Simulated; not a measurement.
# Tc12H: molecular dynamics (part 1 of 4)

System: Tc12H (defect cell, 13 atoms in the cell).
Method: DFT LDA, scalar-relativistic, plane waves, PAW, no spin polarisation.

It belongs to a series of runs on one base structure; here: dynamics from the last frame of the run before.

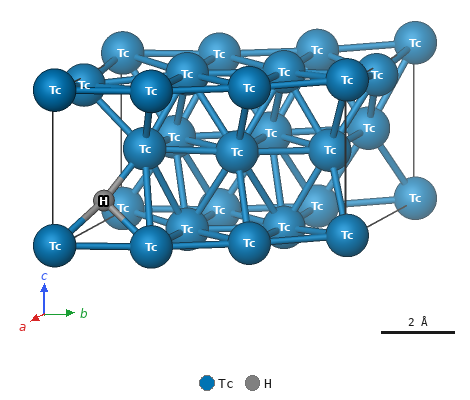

Fig. 1: The input geometry (ball-and-stick view of the cell of the calculation, seen slightly off an axis).

Key numbers

| quantity | value |
| --- | --- |
| outcome | finished |
| mean temperature over the second half | 1125 K |
| trajectory | 300 steps, 225 fs |
| ensemble | nvt_langevin |
| temperature in the input | 1260.0 K |
| time step | 0.75 fs |
| electrons treated | 181 |
| potential energy (free energy of the electrons) (last step) | −63389.2610 eV |
| Fermi energy (last step) | 22.287 eV |
| largest force (length of the vector) (last step) | 3.481 eV/Å |
| hardware | 2 threads of Arm Neoverse V1, 24 GiB of memory available, shared host |
| wall time | 23 min (CPU time 46 min) |
| peak memory | 0.8 GiB |

The k-point mesh is coarse for a cell of this size, so the results may not be converged. So short a trajectory is not equilibrated. The logged temperature at the start can lie below the typed one, since it is counted over all degrees of freedom.

Input
```yaml
crystal:
  lattice:
    - [5.48, 0.0, 0.0]
    - [-4.11, 7.118729, 0.0]
    - [0.0, 0.0, 4.39496]
  atoms:
    - { symbol: Tc, position: [0.00479118, 0.0070575, 0.02282508] }
    - { symbol: Tc, position: [0.16364874, 0.22017787, 0.50722808] }
    - { symbol: Tc, position: [0.0137834, 0.33917888, -0.00496008] }
    - { symbol: Tc, position: [0.15934842, 0.54792827, 0.50908576] }
    - { symbol: Tc, position: [0.00764845, 0.67281241, -0.00423198] }
    - { symbol: Tc, position: [0.15424494, 0.88172432, 0.51758227] }
    - { symbol: Tc, position: [0.49803432, -0.01056744, -0.06430796] }
    - { symbol: Tc, position: [0.66117057, 0.23477359, 0.54989167] }
    - { symbol: Tc, position: [0.49777638, 0.34226604, -0.01493009] }
    - { symbol: Tc, position: [0.67749205, 0.55393058, 0.51098132] }
    - { symbol: Tc, position: [0.51531129, 0.67689499, -0.0203938] }
    - { symbol: Tc, position: [0.64650457, 0.86368807, 0.49534696] }
    - { symbol: H, position: [0.80436675, 0.12880886, 0.25698735] }
basis:
  ecutwfc: 600.0
kpoints:
  mp_grid: { grid: [2, 2, 2] }
hamiltonian:
  xc: lda
scf:
  occupations: { method: fermi_dirac, width: 0.05 }
  lower_state_search: "off"
md:
  timestep: 0.75
  n_steps: 300
  ensemble: nvt_langevin
  temperature: 1260.0
  initial_velocities: maxwell_boltzmann
  seed: 467764
  friction: 0.005
```

Launch command:
```bash
dft run input.yaml --threads 2 --pin off --max-ram 5120MiB --backend cpu --events-out ev --progress --plain --runs-dir out
```

Output
```
Warning: md: disabling space-group detection — thermal motion breaks the input geometry's symmetry, so no spatial operation reduces the k-mesh or symmetrises the density; time reversal is kept, so that k and −k are solved as one point where they differ and the mesh holds both, and exact exchange and, on two spinor components, a DFT+U term hold to it where the run has them: on two components no moment then forms, and a state that bears one, which a typed moment (crystal.atoms[].spin; refused beside efield: under a hybrid functional) reaches, can lie lower, under hf by electronvolts; crystal.symmetry.detect: false (a key that needs symmetry detection or time reversal refuses this as the deck is read) with time_reversal: false beside it drops time reversal too
Engine: dft, aarch64-unknown-linux-gnu
Pseudopotentials: kind: paw
Pseudopotential: Tc, paw, valence charge 15, recommended cutoff 500 eV (normal), Tc.paw
Pseudopotential: H, paw, valence charge 1, recommended cutoff 420 eV (normal), H.paw
Functional definition: SPW92
  exchange = slater_x
  correlation = pw_c
Crystal: 13 atoms, lattice volume = 171.450 Å³
Basis set: ecut = 600 eV, 5709 PW (Γ)
Bands: 109, of which v1, the nominal top of the filled ones, is band 91 counted from 1 (90 counted from 0)
Symmetry: 1 space group operations
k-points: 8
Non-local potential: Tc, projectors of the file, l = 0: 3, l = 1: 3, l = 2: 2, l = 3: 2
Non-local potential: H, projectors of the file, l = 0: 2, l = 1: 1
PAW form: soft (Blöchl's): semilocal exchange-correlation on the pseudo side does not see the compensation charge
PAW frozen core: Tc, regenerated for the run's functional, and the local potential with it (the file was generated under x = pbe(κ = 0.804, μ = 0.2195149727645171), c = pbe(β = 0.06672455060314922))
PAW one-centre angular grid: Tc, 590 points (default); XC on 64 Gauss nodes
PAW one-centre angular grid: H, 110 points (default); XC on 64 Gauss nodes
Initial density: superposition of atomic densities (chi_scale 0.1, normalization cell, long waves kept (reshape's long-wave potential 0.03 eV rms))
Initial wavefunctions: pseudopotential atomic-orbital guess
Functional: x = slater, c = lda
SCF iter   1: F=—  HF=-63392.737456 eV  |F-HF|=—  |Δ(HF+E_count)|=         —  Δρ=6.38e-2  dr2=9.24e0  ethr=3.10e-3  ⟨swp⟩=5.0  Hψ=2706  notcnv=0
preconditioner: auto → Kerker (q_TF=auto, 2.753 Å⁻¹)  [metal: Δε(μ)=0.006 eV  Ē_g=4.939 eV  σ=0.050 eV  W_gap=0.03  n_scr=64 (ndim 8)  ℏωp=26.1 eV  f_vac=0.000  D(μ)=12.91/eV (n_scr^D=146)]
SCF iter   2: F=—  HF=-63390.734902 eV  |F-HF|=—  |Δ(HF+E_count)|=    2.00e0  Δρ=3.18e-2  dr2=2.56e0  ethr=3.10e-3  ⟨swp⟩=2.2  Hψ=1385  notcnv=0  defer=52
SCF iter   3: F=—  HF=-63390.045551 eV  |F-HF|=—  |Δ(HF+E_count)|=   6.89e-1  Δρ=4.74e-3  dr2=6.96e-2  ethr=1.42e-3  ⟨swp⟩=2.0  Hψ=1248  notcnv=0  defer=52
SCF iter   4: F=—  HF=-63390.027371 eV  |F-HF|=—  |Δ(HF+E_count)|=   1.82e-2  Δρ=8.64e-4  dr2=3.31e-3  ethr=3.85e-5  ⟨swp⟩=2.2  Hψ=1322  notcnv=0  defer=50
SCF iter   5: F=—  HF=-63390.026748 eV  |F-HF|=—  |Δ(HF+E_count)|=   6.23e-4  Δρ=2.90e-4  dr2=1.78e-4  ethr=1.83e-6  ⟨swp⟩=2.0  Hψ=1195  notcnv=0  defer=50
SCF iter   6: F=—  HF=-63390.026718 eV  |F-HF|=—  |Δ(HF+E_count)|=   3.06e-5  Δρ=5.45e-5  dr2=5.74e-6  ethr=9.83e-8  ⟨swp⟩=2.0  Hψ=1165  notcnv=0  defer=50
SCF iter   7: F=—  HF=-63390.026563 eV  |F-HF|=—  |Δ(HF+E_count)|=   1.54e-4  Δρ=1.23e-5  dr2=2.83e-7  ethr=3.17e-9  ⟨swp⟩=2.0  Hψ=1171  notcnv=0  defer=50
SCF iter   8: F=—  HF=-63390.026563 eV  |F-HF|=—  |Δ(HF+E_count)|=   5.99e-8  Δρ=3.16e-6  dr2=2.11e-8  ethr=1.56e-10  ⟨swp⟩=2.0  Hψ=1163  notcnv=0  defer=50
SCF iter   9: F=-63390.026563 eV  HF=-63390.026563 eV  |F-HF|=6.40e-10  |Δ(HF+E_count)|=   4.77e-9  Δρ=6.70e-7  dr2=9.77e-10  ethr=7.18e-12  ⟨swp⟩=4.0  Hψ=2706  notcnv=0
SCF 1 converged in 9 iterations: F = -63390.026563 eV  dr2 = 9.77e-10
  greatest PAW one-centre occupation: 0.991 electrons in one spin orbital (limit 2), on the Tc atom at site 9 (counted from 0), in its partial waves of l = 0
md step     0: t =     0.00 fs  T =  1163.1 K  F+E_penalty+E_count = -63390.02656312 eV  E_kin = 1.954411 eV  (9 SCF iters)
Initial density: handed on by an earlier stage of this run
Initial wavefunctions: those handed on with the density
iter 1 solved again at ethr=2.76e-6 eV; its pass at ethr=3.10e-3 eV (dr2=4.99e-3 eV) is discarded
SCF iter   1: F=—  HF=-63390.032868 eV  |F-HF|=—  |Δ(HF+E_count)|=         —  Δρ=1.10e-3  dr2=5.21e-3  ethr=2.76e-6  ⟨swp⟩=2.1  Hψ=3749  notcnv=0
preconditioner: auto → Kerker (q_TF=auto, 2.753 Å⁻¹)  [metal: Δε(μ)=0.020 eV  Ē_g=4.694 eV  σ=0.050 eV  W_gap=0.10  n_scr=64 (ndim 8)  ℏωp=26.1 eV  f_vac=0.000  D(μ)=16.22/eV (n_scr^D=204)]
SCF iter   2: F=—  HF=-63390.032421 eV  |F-HF|=—  |Δ(HF+E_count)|=   4.47e-4  Δρ=6.05e-4  dr2=1.56e-3  ethr=2.76e-6  ⟨swp⟩=1.0  Hψ=872  notcnv=0
SCF iter   3: F=—  HF=-63390.032190 eV  |F-HF|=—  |Δ(HF+E_count)|=   2.31e-4  Δρ=8.43e-5  dr2=1.70e-5  ethr=8.63e-7  ⟨swp⟩=2.1  Hψ=1153  notcnv=0
SCF iter   4: F=—  HF=-63390.032173 eV  |F-HF|=—  |Δ(HF+E_count)|=   1.75e-5  Δρ=1.46e-5  dr2=3.18e-7  ethr=9.38e-9  ⟨swp⟩=2.0  Hψ=1219  notcnv=0
SCF iter   5: F=—  HF=-63390.032034 eV  |F-HF|=—  |Δ(HF+E_count)|=   1.38e-4  Δρ=2.82e-6  dr2=1.39e-8  ethr=1.76e-10  ⟨swp⟩=2.4  Hψ=1251  notcnv=0
SCF iter   6: F=-63390.032034 eV  HF=-63390.032034 eV  |F-HF|=4.22e-10  |Δ(HF+E_count)|=   2.56e-9  Δρ=5.63e-7  dr2=7.02e-10  ethr=7.18e-12  ⟨swp⟩=4.5  Hψ=2749  notcnv=0
SCF 2 converged in 6 iterations: F = -63390.032034 eV  dr2 = 7.02e-10
md step     1: t =     0.75 fs  T =  1211.6 K  F+E_penalty+E_count = -63390.03203413 eV  E_kin = 2.035980 eV  (6 SCF iters)
[... from here on the SCF iterations and repeated set-up lines of each step are left out, up to the last step ...]
SCF 3 converged in 6 iterations: F = -63390.037943 eV  dr2 = 8.60e-10
md step     2: t =     1.50 fs  T =  1219.3 K  F+E_penalty+E_count = -63390.03794304 eV  E_kin = 2.048808 eV  (6 SCF iters)
md step     3: t =     2.25 fs  T =  1202.2 K  F+E_penalty+E_count = -63390.04408194 eV  E_kin = 2.020081 eV  (6 SCF iters)
md step     4: t =     3.00 fs  T =  1174.3 K  F+E_penalty+E_count = -63390.04939763 eV  E_kin = 1.973216 eV  (6 SCF iters)
md step     5: t =     3.75 fs  T =  1160.9 K  F+E_penalty+E_count = -63390.05309924 eV  E_kin = 1.950791 eV  (4 SCF iters)
md step     6: t =     4.50 fs  T =  1131.3 K  F+E_penalty+E_count = -63390.05497428 eV  E_kin = 1.901027 eV  (4 SCF iters)
md step     7: t =     5.25 fs  T =  1102.6 K  F+E_penalty+E_count = -63390.05549631 eV  E_kin = 1.852795 eV  (4 SCF iters)
md step     8: t =     6.00 fs  T =  1083.4 K  F+E_penalty+E_count = -63390.05573527 eV  E_kin = 1.820570 eV  (4 SCF iters)
md step     9: t =     6.75 fs  T =  1094.8 K  F+E_penalty+E_count = -63390.05420298 eV  E_kin = 1.839659 eV  (4 SCF iters)
md step    10: t =     7.50 fs  T =  1056.0 K  F+E_penalty+E_count = -63390.05184418 eV  E_kin = 1.774519 eV  (6 SCF iters)
md step    11: t =     8.25 fs  T =  1083.8 K  F+E_penalty+E_count = -63390.04852725 eV  E_kin = 1.821206 eV  (4 SCF iters)
md step    12: t =     9.00 fs  T =  1030.1 K  F+E_penalty+E_count = -63390.04282422 eV  E_kin = 1.730998 eV  (4 SCF iters)
md step    13: t =     9.75 fs  T =  1056.2 K  F+E_penalty+E_count = -63390.03606657 eV  E_kin = 1.774830 eV  (4 SCF iters)
md step    14: t =    10.50 fs  T =  1062.9 K  F+E_penalty+E_count = -63390.02803798 eV  E_kin = 1.786101 eV  (4 SCF iters)
md step    15: t =    11.25 fs  T =  1086.5 K  F+E_penalty+E_count = -63390.01786302 eV  E_kin = 1.825693 eV  (4 SCF iters)
md step    16: t =    12.00 fs  T =  1120.3 K  F+E_penalty+E_count = -63390.00662805 eV  E_kin = 1.882540 eV  (4 SCF iters)
md step    17: t =    12.75 fs  T =  1154.0 K  F+E_penalty+E_count = -63389.99434966 eV  E_kin = 1.939214 eV  (4 SCF iters)
md step    18: t =    13.50 fs  T =  1116.7 K  F+E_penalty+E_count = -63389.98052444 eV  E_kin = 1.876397 eV  (4 SCF iters)
md step    19: t =    14.25 fs  T =  1081.7 K  F+E_penalty+E_count = -63389.96526758 eV  E_kin = 1.817613 eV  (4 SCF iters)
md step    20: t =    15.00 fs  T =  1050.2 K  F+E_penalty+E_count = -63389.94860236 eV  E_kin = 1.764816 eV  (6 SCF iters)
md step    21: t =    15.75 fs  T =  1030.5 K  F+E_penalty+E_count = -63389.93058967 eV  E_kin = 1.731695 eV  (4 SCF iters)
md step    22: t =    16.50 fs  T =  1010.7 K  F+E_penalty+E_count = -63389.91069628 eV  E_kin = 1.698441 eV  (4 SCF iters)
md step    23: t =    17.25 fs  T =   999.1 K  F+E_penalty+E_count = -63389.88823518 eV  E_kin = 1.678878 eV  (4 SCF iters)
md step    24: t =    18.00 fs  T =  1019.4 K  F+E_penalty+E_count = -63389.86214658 eV  E_kin = 1.712932 eV  (4 SCF iters)
md step    25: t =    18.75 fs  T =  1009.3 K  F+E_penalty+E_count = -63389.83188364 eV  E_kin = 1.696062 eV  (4 SCF iters)
md step    26: t =    19.50 fs  T =  1002.5 K  F+E_penalty+E_count = -63389.79853831 eV  E_kin = 1.684595 eV  (4 SCF iters)
md step    27: t =    20.25 fs  T =  1062.7 K  F+E_penalty+E_count = -63389.76288591 eV  E_kin = 1.785661 eV  (4 SCF iters)
md step    28: t =    21.00 fs  T =  1029.0 K  F+E_penalty+E_count = -63389.72659376 eV  E_kin = 1.729108 eV  (4 SCF iters)
md step    29: t =    21.75 fs  T =   992.6 K  F+E_penalty+E_count = -63389.69090502 eV  E_kin = 1.667894 eV  (4 SCF iters)
md step    30: t =    22.50 fs  T =   935.8 K  F+E_penalty+E_count = -63389.65804525 eV  E_kin = 1.572468 eV  (6 SCF iters)
md step    31: t =    23.25 fs  T =   903.7 K  F+E_penalty+E_count = -63389.63114613 eV  E_kin = 1.518549 eV  (4 SCF iters)
md step    32: t =    24.00 fs  T =   917.0 K  F+E_penalty+E_count = -63389.60710212 eV  E_kin = 1.540953 eV  (4 SCF iters)
md step    33: t =    24.75 fs  T =   900.3 K  F+E_penalty+E_count = -63389.58452846 eV  E_kin = 1.512819 eV  (4 SCF iters)
md step    34: t =    25.50 fs  T =   851.8 K  F+E_penalty+E_count = -63389.56603136 eV  E_kin = 1.431385 eV  (4 SCF iters)
md step    35: t =    26.25 fs  T =   862.5 K  F+E_penalty+E_count = -63389.55147638 eV  E_kin = 1.449387 eV  (4 SCF iters)
md step    36: t =    27.00 fs  T =   886.5 K  F+E_penalty+E_count = -63389.53784233 eV  E_kin = 1.489627 eV  (5 SCF iters)
md step    37: t =    27.75 fs  T =   861.2 K  F+E_penalty+E_count = -63389.52270492 eV  E_kin = 1.447168 eV  (4 SCF iters)
md step    38: t =    28.50 fs  T =   869.6 K  F+E_penalty+E_count = -63389.50509510 eV  E_kin = 1.461199 eV  (4 SCF iters)
md step    39: t =    29.25 fs  T =   877.4 K  F+E_penalty+E_count = -63389.48521112 eV  E_kin = 1.474374 eV  (4 SCF iters)
md step    40: t =    30.00 fs  T =   856.5 K  F+E_penalty+E_count = -63389.46393136 eV  E_kin = 1.439321 eV  (6 SCF iters)
md step    41: t =    30.75 fs  T =   866.6 K  F+E_penalty+E_count = -63389.44102433 eV  E_kin = 1.456227 eV  (4 SCF iters)
md step    42: t =    31.50 fs  T =   872.7 K  F+E_penalty+E_count = -63389.41531131 eV  E_kin = 1.466504 eV  (4 SCF iters)
md step    43: t =    32.25 fs  T =   862.3 K  F+E_penalty+E_count = -63389.38715802 eV  E_kin = 1.448918 eV  (4 SCF iters)
md step    44: t =    33.00 fs  T =   878.8 K  F+E_penalty+E_count = -63389.35556917 eV  E_kin = 1.476750 eV  (4 SCF iters)
md step    45: t =    33.75 fs  T =   875.4 K  F+E_penalty+E_count = -63389.32050960 eV  E_kin = 1.471048 eV  (4 SCF iters)
md step    46: t =    34.50 fs  T =   848.6 K  F+E_penalty+E_count = -63389.28284742 eV  E_kin = 1.426001 eV  (4 SCF iters)
md step    47: t =    35.25 fs  T =   819.5 K  F+E_penalty+E_count = -63389.24364516 eV  E_kin = 1.377001 eV  (4 SCF iters)
md step    48: t =    36.00 fs  T =   828.5 K  F+E_penalty+E_count = -63389.20627909 eV  E_kin = 1.392257 eV  (4 SCF iters)
md step    49: t =    36.75 fs  T =   783.3 K  F+E_penalty+E_count = -63389.17302180 eV  E_kin = 1.316278 eV  (4 SCF iters)
md step    50: t =    37.50 fs  T =   786.3 K  F+E_penalty+E_count = -63389.14482389 eV  E_kin = 1.321327 eV  (6 SCF iters)
md step    51: t =    38.25 fs  T =   757.1 K  F+E_penalty+E_count = -63389.11990480 eV  E_kin = 1.272253 eV  (4 SCF iters)
md step    52: t =    39.00 fs  T =   730.7 K  F+E_penalty+E_count = -63389.09805028 eV  E_kin = 1.227826 eV  (4 SCF iters)
md step    53: t =    39.75 fs  T =   711.4 K  F+E_penalty+E_count = -63389.08192221 eV  E_kin = 1.195374 eV  (4 SCF iters)
md step    54: t =    40.50 fs  T =   701.1 K  F+E_penalty+E_count = -63389.07109568 eV  E_kin = 1.178185 eV  (4 SCF iters)
md step    55: t =    41.25 fs  T =   720.5 K  F+E_penalty+E_count = -63389.06161352 eV  E_kin = 1.210764 eV  (4 SCF iters)
md step    56: t =    42.00 fs  T =   699.1 K  F+E_penalty+E_count = -63389.05472406 eV  E_kin = 1.174822 eV  (4 SCF iters)
md step    57: t =    42.75 fs  T =   697.0 K  F+E_penalty+E_count = -63389.05126324 eV  E_kin = 1.171225 eV  (4 SCF iters)
md step    58: t =    43.50 fs  T =   661.6 K  F+E_penalty+E_count = -63389.04936813 eV  E_kin = 1.111729 eV  (4 SCF iters)
md step    59: t =    44.25 fs  T =   671.4 K  F+E_penalty+E_count = -63389.04852738 eV  E_kin = 1.128205 eV  (5 SCF iters)
md step    60: t =    45.00 fs  T =   680.5 K  F+E_penalty+E_count = -63389.04780125 eV  E_kin = 1.143450 eV  (6 SCF iters)
md step    61: t =    45.75 fs  T =   684.5 K  F+E_penalty+E_count = -63389.04730740 eV  E_kin = 1.150260 eV  (4 SCF iters)
md step    62: t =    46.50 fs  T =   684.5 K  F+E_penalty+E_count = -63389.04817306 eV  E_kin = 1.150233 eV  (4 SCF iters)
md step    63: t =    47.25 fs  T =   732.2 K  F+E_penalty+E_count = -63389.05035127 eV  E_kin = 1.230371 eV  (4 SCF iters)
md step    64: t =    48.00 fs  T =   695.8 K  F+E_penalty+E_count = -63389.05233531 eV  E_kin = 1.169256 eV  (4 SCF iters)
md step    65: t =    48.75 fs  T =   722.6 K  F+E_penalty+E_count = -63389.05403576 eV  E_kin = 1.214298 eV  (4 SCF iters)
md step    66: t =    49.50 fs  T =   726.1 K  F+E_penalty+E_count = -63389.05782665 eV  E_kin = 1.220163 eV  (5 SCF iters)
md step    67: t =    50.25 fs  T =   712.8 K  F+E_penalty+E_count = -63389.06355653 eV  E_kin = 1.197703 eV  (4 SCF iters)
md step    68: t =    51.00 fs  T =   740.2 K  F+E_penalty+E_count = -63389.07157544 eV  E_kin = 1.243792 eV  (4 SCF iters)
md step    69: t =    51.75 fs  T =   736.2 K  F+E_penalty+E_count = -63389.08316289 eV  E_kin = 1.237161 eV  (4 SCF iters)
md step    70: t =    52.50 fs  T =   735.6 K  F+E_penalty+E_count = -63389.09742873 eV  E_kin = 1.236157 eV  (6 SCF iters)
md step    71: t =    53.25 fs  T =   727.2 K  F+E_penalty+E_count = -63389.11315353 eV  E_kin = 1.221922 eV  (4 SCF iters)
md step    72: t =    54.00 fs  T =   720.1 K  F+E_penalty+E_count = -63389.13193739 eV  E_kin = 1.210078 eV  (4 SCF iters)
md step    73: t =    54.75 fs  T =   703.8 K  F+E_penalty+E_count = -63389.15445556 eV  E_kin = 1.182718 eV  (4 SCF iters)
md step    74: t =    55.50 fs  T =   791.3 K  F+E_penalty+E_count = -63389.17925949 eV  E_kin = 1.329759 eV  (4 SCF iters)
md step    75: t =    56.25 fs  T =   849.8 K  F+E_penalty+E_count = -63389.20671797 eV  E_kin = 1.428036 eV  (4 SCF iters)
md step    76: t =    57.00 fs  T =   888.5 K  F+E_penalty+E_count = -63389.23602970 eV  E_kin = 1.492961 eV  (4 SCF iters)
md step    77: t =    57.75 fs  T =   887.2 K  F+E_penalty+E_count = -63389.26594531 eV  E_kin = 1.490804 eV  (4 SCF iters)
md step    78: t =    58.50 fs  T =   938.3 K  F+E_penalty+E_count = -63389.29560516 eV  E_kin = 1.576626 eV  (4 SCF iters)
md step    79: t =    59.25 fs  T =   937.7 K  F+E_penalty+E_count = -63389.32418735 eV  E_kin = 1.575662 eV  (4 SCF iters)
md step    80: t =    60.00 fs  T =   909.4 K  F+E_penalty+E_count = -63389.35163855 eV  E_kin = 1.528083 eV  (6 SCF iters)
md step    81: t =    60.75 fs  T =   897.9 K  F+E_penalty+E_count = -63389.37694160 eV  E_kin = 1.508761 eV  (4 SCF iters)
md step    82: t =    61.50 fs  T =   910.5 K  F+E_penalty+E_count = -63389.39944506 eV  E_kin = 1.530063 eV  (4 SCF iters)
md step    83: t =    62.25 fs  T =   895.0 K  F+E_penalty+E_count = -63389.41921726 eV  E_kin = 1.503989 eV  (4 SCF iters)
md step    84: t =    63.00 fs  T =   881.7 K  F+E_penalty+E_count = -63389.43694878 eV  E_kin = 1.481627 eV  (4 SCF iters)
md step    85: t =    63.75 fs  T =   890.6 K  F+E_penalty+E_count = -63389.45280520 eV  E_kin = 1.496530 eV  (4 SCF iters)
md step    86: t =    64.50 fs  T =   874.0 K  F+E_penalty+E_count = -63389.46709609 eV  E_kin = 1.468663 eV  (4 SCF iters)
md step    87: t =    65.25 fs  T =   895.4 K  F+E_penalty+E_count = -63389.48057657 eV  E_kin = 1.504577 eV  (4 SCF iters)
md step    88: t =    66.00 fs  T =   939.3 K  F+E_penalty+E_count = -63389.49300104 eV  E_kin = 1.578303 eV  (4 SCF iters)
md step    89: t =    66.75 fs  T =   950.1 K  F+E_penalty+E_count = -63389.50485148 eV  E_kin = 1.596564 eV  (4 SCF iters)
md step    90: t =    67.50 fs  T =  1019.3 K  F+E_penalty+E_count = -63389.51510567 eV  E_kin = 1.712831 eV  (6 SCF iters)
md step    91: t =    68.25 fs  T =  1043.0 K  F+E_penalty+E_count = -63389.52356514 eV  E_kin = 1.752586 eV  (4 SCF iters)
md step    92: t =    69.00 fs  T =  1095.8 K  F+E_penalty+E_count = -63389.53220007 eV  E_kin = 1.841439 eV  (4 SCF iters)
md step    93: t =    69.75 fs  T =  1127.6 K  F+E_penalty+E_count = -63389.54187685 eV  E_kin = 1.894792 eV  (4 SCF iters)
md step    94: t =    70.50 fs  T =  1117.5 K  F+E_penalty+E_count = -63389.55221673 eV  E_kin = 1.877787 eV  (4 SCF iters)
md step    95: t =    71.25 fs  T =  1164.3 K  F+E_penalty+E_count = -63389.56173676 eV  E_kin = 1.956478 eV  (4 SCF iters)
md step    96: t =    72.00 fs  T =  1183.2 K  F+E_penalty+E_count = -63389.57039662 eV  E_kin = 1.988168 eV  (4 SCF iters)
md step    97: t =    72.75 fs  T =  1225.6 K  F+E_penalty+E_count = -63389.57870365 eV  E_kin = 2.059470 eV  (4 SCF iters)
md step    98: t =    73.50 fs  T =  1261.4 K  F+E_penalty+E_count = -63389.58795106 eV  E_kin = 2.119571 eV  (4 SCF iters)
md step    99: t =    74.25 fs  T =  1201.9 K  F+E_penalty+E_count = -63389.59688168 eV  E_kin = 2.019632 eV  (4 SCF iters)
md step   100: t =    75.00 fs  T =  1197.4 K  F+E_penalty+E_count = -63389.60456385 eV  E_kin = 2.012098 eV  (6 SCF iters)
md step   101: t =    75.75 fs  T =  1231.5 K  F+E_penalty+E_count = -63389.61000372 eV  E_kin = 2.069378 eV  (4 SCF iters)
md step   102: t =    76.50 fs  T =  1266.7 K  F+E_penalty+E_count = -63389.61194153 eV  E_kin = 2.128562 eV  (4 SCF iters)
md step   103: t =    77.25 fs  T =  1285.8 K  F+E_penalty+E_count = -63389.61141351 eV  E_kin = 2.160605 eV  (4 SCF iters)
md step   104: t =    78.00 fs  T =  1225.3 K  F+E_penalty+E_count = -63389.60626348 eV  E_kin = 2.058916 eV  (4 SCF iters)
md step   105: t =    78.75 fs  T =  1230.8 K  F+E_penalty+E_count = -63389.59524662 eV  E_kin = 2.068128 eV  (4 SCF iters)
```
